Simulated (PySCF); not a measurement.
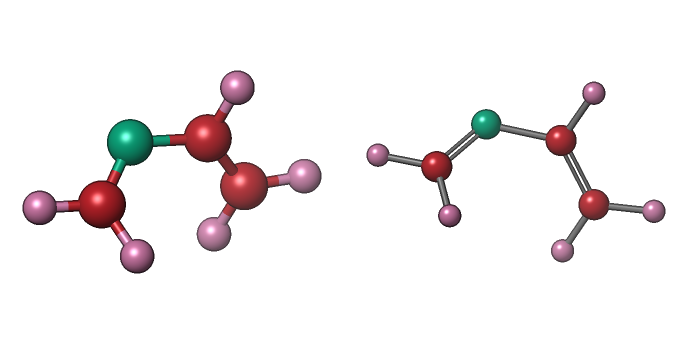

Both panels show the same species. Colours: carbon red, nitrogen teal, hydrogen pink.

Description:

It has 9 atoms: 3 carbon, 5 hydrogen and 1 nitrogen (C₃H₅N). SMILES: `C=CN=C`. It has no ring. Among its groups: alkene, imine. This geometry has C1 symmetry. Coordination: 3 C trigonal planar; 1 N bent.

The parts below concern this one geometry. Atoms keep their numbers from picture to picture. The geometry was computed by an optimisation with PBE0-D3(BJ)/def2-SVP. No frequency run is at hand to confirm it as a minimum.

## Excitation

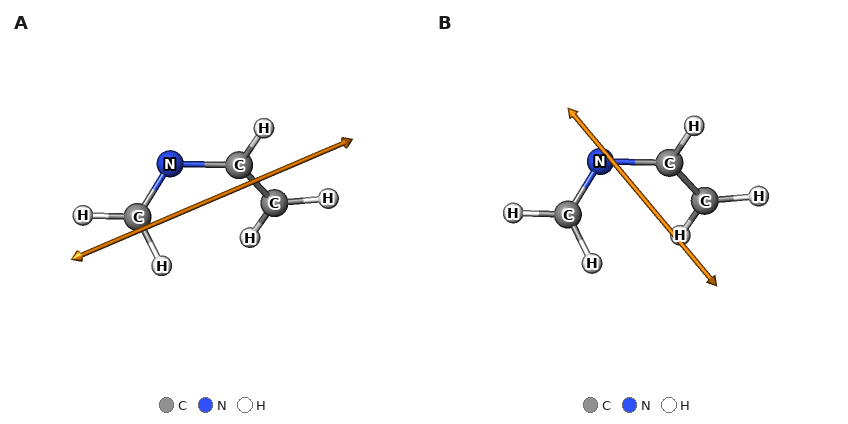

The double arrows show the directions of two transition dipoles from the ground state (lengths mean nothing). No frequency run is at hand to confirm it as a minimum. Level of theory: TDDFT ωB97X-D/def2-SVPD, vertical, gas phase, core orbitals frozen in the response (PySCF 2.14.0).

> One belongs to singlet state 4 and one to singlet state 5. Which is which?

A: state 5, 7.59 eV (163 nm), oscillator strength 0.051, of mixed character, with the largest part HOMO−2 → LUMO (weight 0.49).
B: state 4, 7.26 eV (171 nm), oscillator strength 0.069, mainly HOMO → LUMO+2 (weight 0.71).

## Charges

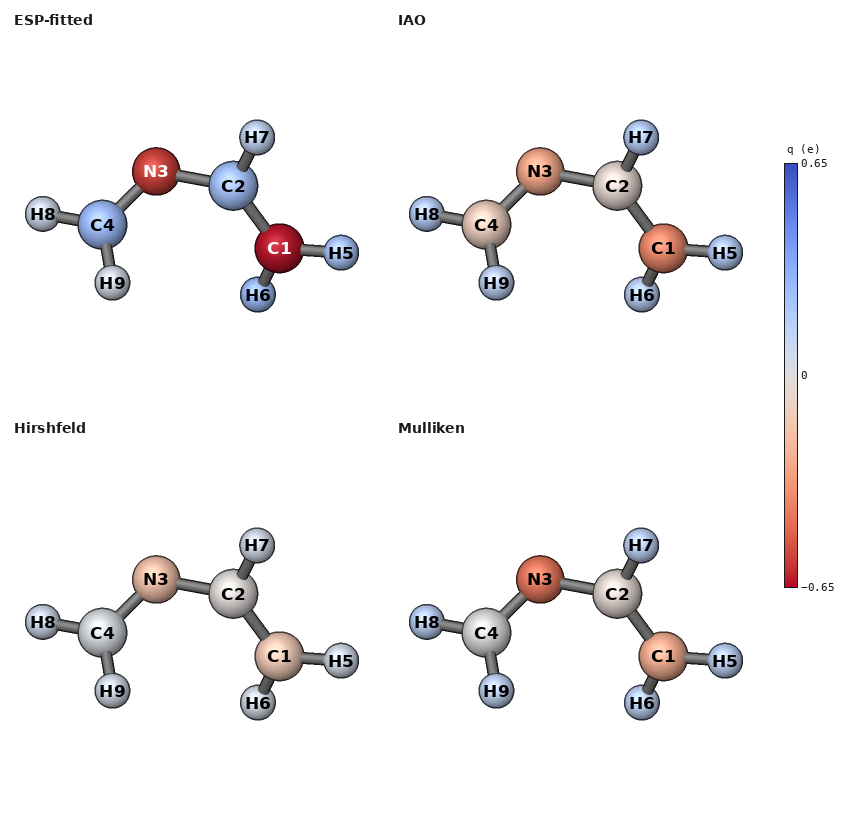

Atomic charges of one calculation by 4 schemes, on one colour scale. No frequency run is at hand to confirm it as a minimum. Level of theory: PBE0/pcSseg-1 in acetone (IEF-PCM) (PySCF 2.14.0).

> Which scheme gives the most polar picture (largest mean size of the charges)?

The ESP-fitted charges are the largest in size here, and the Hirshfeld charges the smallest.

> On which atom do the schemes disagree most?

On C1 (from −0.63 to −0.12 e).

List the charges (e), one line for each set of equivalent atoms.

```tsv
atom	ESP-fitted	IAO	Hirshfeld	Mulliken
C1	−0.63	−0.37	−0.12	−0.24
C2	0.23	−0.04	−0.01	−0.04
N3	−0.56	−0.27	−0.17	−0.42
C4	0.25	−0.10	0.03	0.01
H5	0.21	0.16	0.05	0.14
H6	0.26	0.15	0.05	0.14
H7	0.12	0.17	0.06	0.14
H8	0.07	0.17	0.07	0.15
H9	0.05	0.13	0.05	0.13
```

## Polarisability

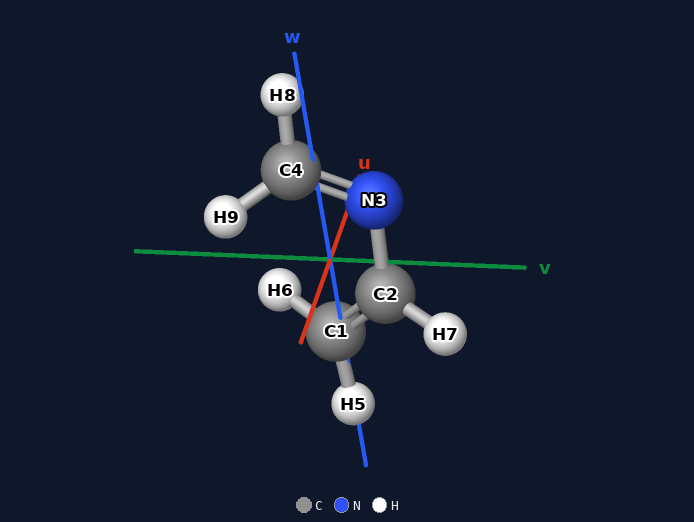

The lines u, v and w are the principal axes of the static dipole polarisability. No frequency run is at hand to confirm it as a minimum. Level of theory: ωB97X-D/def2-SVPD in acetone (IEF-PCM) (PySCF 2.14.0).

> Along which axis is the molecule most polarisable, and along which least?

Most along w (close to the long direction C1···C4), least along u.

> Give the three principal values.

u 44.5, v 61.6, w 81.6 bohr³; mean 62.5, anisotropy 32.2 bohr³.

Mulliken values depend strongly on the basis set and can even reverse the polarity of a bond.

Wall time of the runs with 9 atoms in the input: PBE0/pcSseg-1 NMR shielding, 16 s; TDDFT wB97X-D/def2-SVPD (2 runs), 20 to 21 s each; PBE0-D3(BJ)/def2-SVP geometry optimisation, 30 s. They ran on one thread (processor not recorded). Each time covers all that its run computed.
